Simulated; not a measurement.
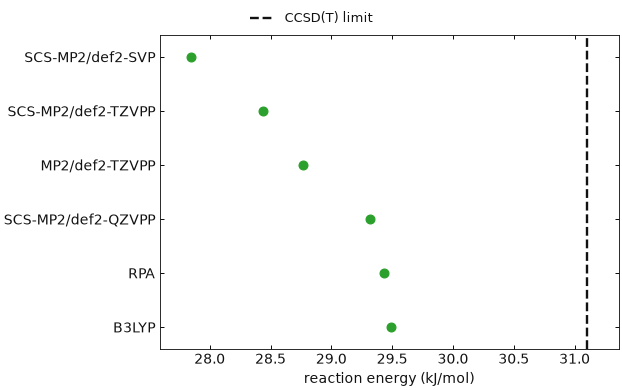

Electronic reaction energy of CH₆FNSi (NC(F)[SiH3]) + H₂S (S) → CH₄FNS (NC(F)S) + SiH₄ ([SiH4]) (SMILES in brackets) at several levels (functionals in def2-TZVPP unless a basis is named), isolated molecules at PBE0-D4 triple-zeta geometries, minima by their frequencies, no zero-point or thermal terms. The line is frozen-core CCSD(T) at the basis limit (MP2 extrapolated from triple and quadruple zeta, plus CCSD(T) less MP2 in a smaller set). RPA holds a correlation term that converges slowly with the basis, so part of the distance to the limit is basis error. The distance of SCS-MP2/def2-SVP, SCS-MP2/def2-TZVPP, MP2/def2-TZVPP and SCS-MP2/def2-QZVPP to the limit includes basis error.

What range do the values span, the line included?

From 27.8 kJ/mol (SCS-MP2/def2-SVP) to 31.1 kJ/mol (CCSD(T) limit).

Which level comes closest to the line (CCSD(T) limit), and which misses most?

Closest B3LYP (29.5 kJ/mol), against 31.1 kJ/mol; farthest SCS-MP2/def2-SVP (27.8 kJ/mol).
